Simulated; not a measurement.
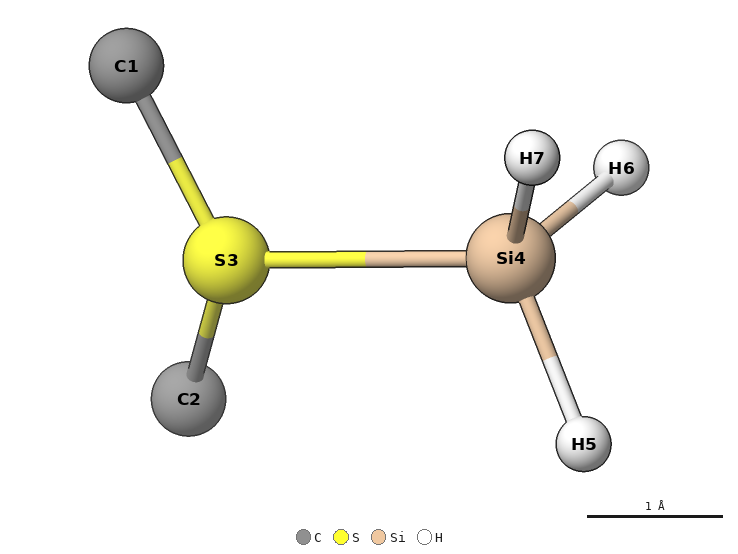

Numbered structure. The species has charge −1 and is a spin singlet. Computed geometry: PBE0-D4/def2-TZVPD optimisation. No frequency run is at hand to confirm it as a minimum.

Which atoms are bonded, and how long are the bonds?

```tsv
bond	length (Å)
C1–S3	1.627
C2–S3	1.627
S3–Si4	2.236
Si4–H5	1.500
Si4–H6	1.487
Si4–H7	1.501
```

The PBE0-D4/def2-TZVPD run behind this (7 atoms in its input) took 61 s (wall time) on 2 threads of Arm Neoverse V2. The host was shared, and the program was a development build.
